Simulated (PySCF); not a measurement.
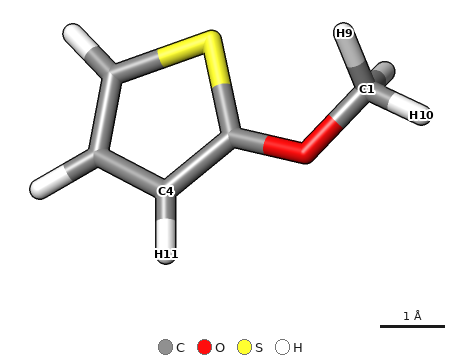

This is the input geometry for a relaxation of C5H6OS. Style: stick. Shown at a tilt.

The start comes from GFN2-xTB.

The calculation used PBE0-D3(BJ)/def2-SVP geometry optimisation, gas phase in PySCF.

```xyz
13

C     2.4150    0.2425    0.2027
O     1.4468   -0.3899   -0.5995
C     0.1586   -0.1957   -0.2642
C    -0.9154   -0.7094   -0.9260
C    -2.1432   -0.3246   -0.3407
C    -1.9936    0.4666    0.7470
S    -0.3315    0.7713    1.0987
H     2.2732    1.3285    0.2078
H     2.3717   -0.1229    1.2342
H     3.3801   -0.0028   -0.2360
H    -0.8227   -1.3340   -1.7940
H    -3.1001   -0.6293   -0.7247
H    -2.7434    0.9003    1.3768
```

What does the optimiser find from here?

Answer. Over 4 geometry steps the energy falls by 0.80 kcal/mol. Largest force component: 0.68 eV/Å at the start, 0.0089 eV/Å at the end. The atom that moves furthest after the best rigid fit is H8 (0.040 Å). By element the largest moves are H 0.040 Å, C 0.015 Å, O 0.013 Å, S 0.008 Å. Near-neighbour distances that change, for instance: C4–H11 1.073 → 1.089 Å, C5–H12 1.075 → 1.091 Å, C5–C6 1.353 → 1.367 Å, C1–H8 1.095 → 1.105 Å.

Step by step:

| step | E − E(0), kcal/mol | largest force component, eV/Å |
| --- | --- | --- |
| 0 | 0.00 | 0.6803 |
| 1 | -0.79 | 0.1003 |
| 2 | -0.80 | 0.0440 |
| 3 | -0.80 | 0.0775 |
| 4 | -0.80 | 0.0089 |

The structure at the end:

```xyz
13

C     2.4204    0.2408    0.1982
O     1.4429   -0.3869   -0.5877
C     0.1608   -0.1933   -0.2635
C    -0.9159   -0.7111   -0.9372
C    -2.1504   -0.3261   -0.3430
C    -2.0016    0.4680    0.7600
S    -0.3371    0.7692    1.1038
H     2.3029    1.3393    0.1836
H     2.3779   -0.1074    1.2459
H     3.3953   -0.0230   -0.2298
H    -0.8049   -1.3387   -1.8206
H    -3.1253   -0.6312   -0.7258
H    -2.7693    0.9010    1.3983
```

Run time: the PBE0-D3(BJ)/def2-SVP geometry optimisation behind this (13 atoms in its input) needed 39 s (wall time) on one thread (processor not recorded).
